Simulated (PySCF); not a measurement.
## Geometry relaxation of C$_{2}$H$_{3}$F$_{2}$

System: C$_{2}$H$_{3}$F$_{2}$, multiplicity 2, SMILES F[CH]CF.
Method: PBE0-D3(BJ)/def2-SVP geometry optimisation, gas phase (PySCF 2.14.0).

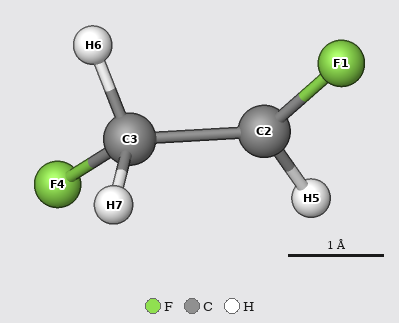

*The starting structure (ball-and-stick view, seen at a tilt; atoms are numbered from 1 in the order of the input).*

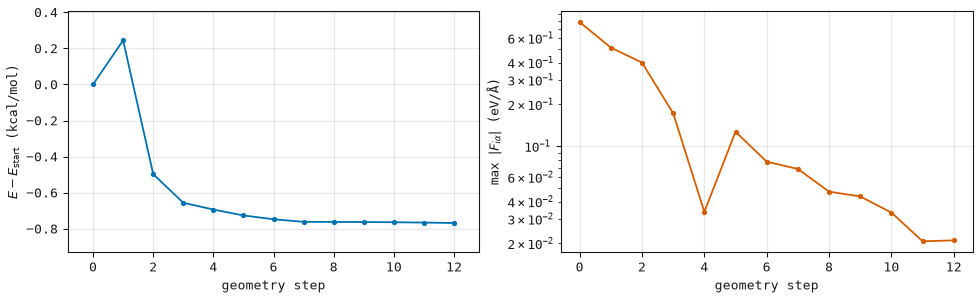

*Progress of the relaxation, step by step (steps are counted from 0).*

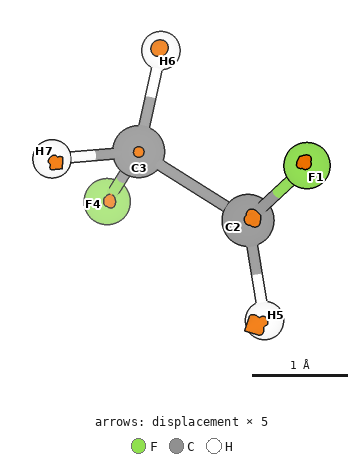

*The starting structure with the displacements as orange arrows, magnified 5 times (ball-and-stick view, seen at a tilt). The two geometries are laid on each other by the best rigid fit.*

The largest move after the best rigid fit is that of H5, 0.062 Å. By element the largest moves are H 0.062 Å, C 0.045 Å, F 0.037 Å. Among the contacts that change: C2–H5 1.074 → 1.095 Å, F1–C2 1.341 → 1.331 Å, C2–C3 1.474 → 1.482 Å, C3–H6 1.099 → 1.106 Å. Among the angles that change: F4–C3–H6 107.9° → 110.3°, F4–C3–H7 106.0° → 108.3°, C3–C2–H5 124.7° → 122.6°. After 12 geometry steps the energy has fallen by 0.77 kcal/mol. The largest force component goes from 0.78 to 0.021 eV/Å. (Atoms are counted from 1 in the order of the input.)

The input that produced these results follows, with the program's output.

Input:
```
{"job": {"xc": "PBE0", "basis": "def2-SVP", "d3": "d3bj", "grid": 1, "kind": "geom"}, "charge": 0, "multiplicity": 2}
F      1.163387     1.141065    -0.785682
C      0.713342     0.120772    -0.041690
C     -0.740443     0.064607     0.197200
F     -1.090589    -1.165242     0.685075
H      1.453261    -0.356419     0.573562
H     -1.299844     0.229816    -0.733945
H     -1.085474     0.800700     0.948212
```

The first line tells a small driver script what to run in PySCF; the rest is the geometry in Å.

Launch command:
```bash
OMP_NUM_THREADS=1 python <driver script> task.json out
```

What the program printed:
```
step   0  E = -277.12552316  max force = 0.015212
step   1  E = -277.12513343  max force = 0.009967
step   2  E = -277.12631575  max force = 0.007781
step   3  E = -277.12656838  max force = 0.003355
step   4  E = -277.12662795  max force = 0.000655
step   5  E = -277.12668038  max force = 0.002469
step   6  E = -277.12671370  max force = 0.001506
step   7  E = -277.12673687  max force = 0.001334
step   8  E = -277.12673759  max force = 0.000915
step   9  E = -277.12673824  max force = 0.000846
step  10  E = -277.12674015  max force = 0.000648
step  11  E = -277.12674323  max force = 0.000403
step  12  E = -277.12674692  max force = 0.000408
optimisation converged
```

Trajectory as extended XYZ (Å, eV, eV/Å), 13 frames, from step=0 to step=12:
```
7
Properties=species:S:1:pos:R:3:forces:R:3 step=0 energy=-7540.96959
F     1.1634    1.1411   -0.7857   -0.2431  -0.2955   0.2475
C     0.7133    0.1208   -0.0417   -0.0823   0.4946  -0.7822
C    -0.7404    0.0646    0.1972   -0.3178  -0.2221   0.2863
F    -1.0906   -1.1652    0.6851    0.1748  -0.2471   0.0391
H     1.4533   -0.3564    0.5736    0.4421  -0.2865   0.4836
H    -1.2998    0.2298   -0.7339    0.0074   0.2851  -0.2311
H    -1.0855    0.8007    0.9482    0.0191   0.2715  -0.0431
7
Properties=species:S:1:pos:R:3:forces:R:3 step=1 energy=-7540.95898
F     1.0203    1.3635   -0.4517    0.5125   0.1763  -0.2303
C     0.7348    0.1121   -0.0992   -0.4897   0.4322   0.3325
C    -0.7306    0.0020    0.1411    0.0718  -0.4073  -0.0504
F    -1.0326   -1.2609    0.5549   -0.1655  -0.1190   0.0150
H     1.4646   -0.3524    0.5782   -0.0130  -0.0450  -0.0972
H    -1.2757    0.2439   -0.7919   -0.0255  -0.0355   0.0433
H    -1.0678    0.7266    0.9129    0.1094  -0.0016  -0.0129
7
Properties=species:S:1:pos:R:3:forces:R:3 step=2 energy=-7540.99115
F     1.1218    1.3495   -0.4898   -0.2332   0.0228  -0.0931
C     0.7135    0.1507   -0.0769    0.4001  -0.1236   0.2795
C    -0.7480    0.0020    0.1478    0.0506   0.1735  -0.1421
F    -1.0232   -1.2754    0.5424    0.0236   0.0672  -0.0300
H     1.4456   -0.3473    0.5773   -0.1842  -0.0593  -0.0947
H    -1.2970    0.2443   -0.7835   -0.0280  -0.0388   0.0561
H    -1.0998    0.7110    0.9272   -0.0288  -0.0417   0.0242
7
Properties=species:S:1:pos:R:3:forces:R:3 step=3 energy=-7540.99803
F     1.0704    1.3605   -0.5475    0.0213  -0.0987   0.0485
C     0.7222    0.1687   -0.0614   -0.1725   0.1209  -0.1280
C    -0.7361   -0.0029    0.1553   -0.0207  -0.0969   0.0356
F    -0.9991   -1.2909    0.5289    0.0472  -0.0269   0.0024
H     1.4587   -0.3098    0.5860    0.1349  -0.0223   0.0796
H    -1.2919    0.2349   -0.7692   -0.0015   0.0693  -0.0403
H    -1.1094    0.6737    0.9517   -0.0087   0.0546   0.0022
7
Properties=species:S:1:pos:R:3:forces:R:3 step=4 energy=-7540.99965
F     1.0668    1.4027   -0.4580    0.0205  -0.0196   0.0008
C     0.7239    0.1899   -0.0287   -0.0337   0.0200  -0.0235
C    -0.7368   -0.0172    0.1305   -0.0002  -0.0228  -0.0049
F    -0.9819   -1.3226    0.4499    0.0105  -0.0034  -0.0094
H     1.4554   -0.2965    0.6248    0.0099   0.0061   0.0185
H    -1.2613    0.2484   -0.8068    0.0026   0.0140   0.0090
H    -1.1516    0.6292    0.9327   -0.0098   0.0057   0.0094
7
Properties=species:S:1:pos:R:3:forces:R:3 step=5 energy=-7541.00108
F     1.0716    1.4546   -0.3069    0.0094   0.0898  -0.0638
C     0.7260    0.2198    0.0426    0.1270  -0.0746   0.1065
C    -0.7341   -0.0339    0.0808   -0.0075   0.0104  -0.0341
F    -0.9543   -1.3709    0.2582   -0.0318   0.0436  -0.0056
H     1.4285   -0.2732    0.7281   -0.1085   0.0120  -0.0547
H    -1.1977    0.3124   -0.8640    0.0116  -0.0384   0.0431
H    -1.2263    0.5243    0.9064   -0.0002  -0.0428   0.0085
7
Properties=species:S:1:pos:R:3:forces:R:3 step=6 energy=-7541.00198
F     1.0781    1.4335   -0.3671   -0.0178   0.0105  -0.0305
C     0.7261    0.2107    0.0221    0.0774   0.0125   0.0447
C    -0.7349   -0.0282    0.0969   -0.0314  -0.0007  -0.0036
F    -0.9664   -1.3600    0.2961   -0.0033  -0.0025  -0.0111
H     1.4325   -0.2705    0.7081   -0.0332  -0.0156  -0.0084
H    -1.2182    0.3081   -0.8398    0.0029   0.0006   0.0087
H    -1.2036    0.5396    0.9292    0.0053  -0.0048   0.0002
7
Properties=species:S:1:pos:R:3:forces:R:3 step=7 energy=-7541.00261
F     1.0701    1.4515   -0.3467   -0.0086  -0.0470   0.0041
C     0.7269    0.2271    0.0482   -0.0206   0.0686  -0.0257
C    -0.7313   -0.0372    0.0855   -0.0150  -0.0053   0.0028
F    -0.9483   -1.3800    0.2151    0.0039  -0.0403   0.0086
H     1.4220   -0.2426    0.7500    0.0446  -0.0215   0.0283
H    -1.2002    0.3369   -0.8426   -0.0067   0.0235  -0.0166
H    -1.2258    0.4771    0.9367    0.0025   0.0219  -0.0014
7
Properties=species:S:1:pos:R:3:forces:R:3 step=8 energy=-7541.00263
F     1.0755    1.4411   -0.3582   -0.0054  -0.0276  -0.0011
C     0.7275    0.2196    0.0402   -0.0211   0.0471  -0.0267
C    -0.7329   -0.0325    0.0902   -0.0147  -0.0231   0.0024
F    -0.9597   -1.3711    0.2485    0.0121  -0.0115   0.0012
H     1.4261   -0.2549    0.7356    0.0295  -0.0209   0.0291
H    -1.2055    0.3258   -0.8427    0.0009   0.0200  -0.0087
H    -1.2175    0.5046    0.9328   -0.0013   0.0161   0.0039
7
Properties=species:S:1:pos:R:3:forces:R:3 step=9 energy=-7541.00265
F     1.0809    1.4383   -0.3536   -0.0115  -0.0232  -0.0046
C     0.7276    0.2179    0.0434   -0.0034   0.0435  -0.0181
C    -0.7333   -0.0312    0.0881   -0.0198  -0.0179   0.0056
F    -0.9627   -1.3694    0.2453    0.0097  -0.0137   0.0004
H     1.4232   -0.2582    0.7409    0.0211  -0.0212   0.0244
H    -1.2020    0.3285   -0.8463    0.0016   0.0185  -0.0084
H    -1.2203    0.5065    0.9292    0.0022   0.0142   0.0008
7
Properties=species:S:1:pos:R:3:forces:R:3 step=10 energy=-7541.00270
F     1.0860    1.4370   -0.3443   -0.0132  -0.0201  -0.0039
C     0.7277    0.2178    0.0515    0.0065   0.0333  -0.0166
C    -0.7335   -0.0306    0.0837   -0.0181  -0.0106   0.0061
F    -0.9645   -1.3689    0.2377    0.0073  -0.0141   0.0002
H     1.4182   -0.2603    0.7530    0.0156  -0.0158   0.0217
H    -1.1934    0.3305   -0.8546   -0.0002   0.0156  -0.0074
H    -1.2277    0.5066    0.9209    0.0020   0.0117  -0.0003
7
Properties=species:S:1:pos:R:3:forces:R:3 step=11 energy=-7541.00279
F     1.0938    1.4352   -0.3280   -0.0139  -0.0157  -0.0012
C     0.7279    0.2189    0.0692    0.0126   0.0206  -0.0200
C    -0.7331   -0.0311    0.0744   -0.0155  -0.0084   0.0057
F    -0.9658   -1.3701    0.2210    0.0070  -0.0090   0.0009
H     1.4079   -0.2579    0.7819    0.0107  -0.0096   0.0207
H    -1.1753    0.3323   -0.8715   -0.0012   0.0126  -0.0059
H    -1.2435    0.5036    0.9036    0.0002   0.0095  -0.0002
7
Properties=species:S:1:pos:R:3:forces:R:3 step=12 energy=-7541.00289
F     1.0973    1.4374   -0.3095   -0.0113  -0.0103   0.0021
C     0.7276    0.2237    0.0915    0.0146   0.0043  -0.0210
C    -0.7317   -0.0348    0.0625   -0.0097  -0.0022   0.0061
F    -0.9607   -1.3752    0.2028    0.0061  -0.0036   0.0012
H     1.3948   -0.2460    0.8209    0.0054  -0.0013   0.0169
H    -1.1523    0.3277   -0.8936   -0.0031   0.0077  -0.0044
H    -1.2645    0.4966    0.8796   -0.0020   0.0055  -0.0009
```

Summary:

```json
{"quantity": "outcome", "value": "converged"}
{"quantity": "total energy", "value": "−277.126747 hartree"}
{"quantity": "⟨S²⟩", "value": "0.754"}
{"quantity": "dipole moment", "value": "0.90 D"}
{"quantity": "point group", "value": "C1"}
{"quantity": "hardware", "value": "1 CPU thread, shared host"}
{"quantity": "wall time", "value": "28 s"}
{"quantity": "peak memory", "value": "0.42 GiB"}
```

Hardware: one thread of Arm Neoverse V1. The machine was shared with other jobs.
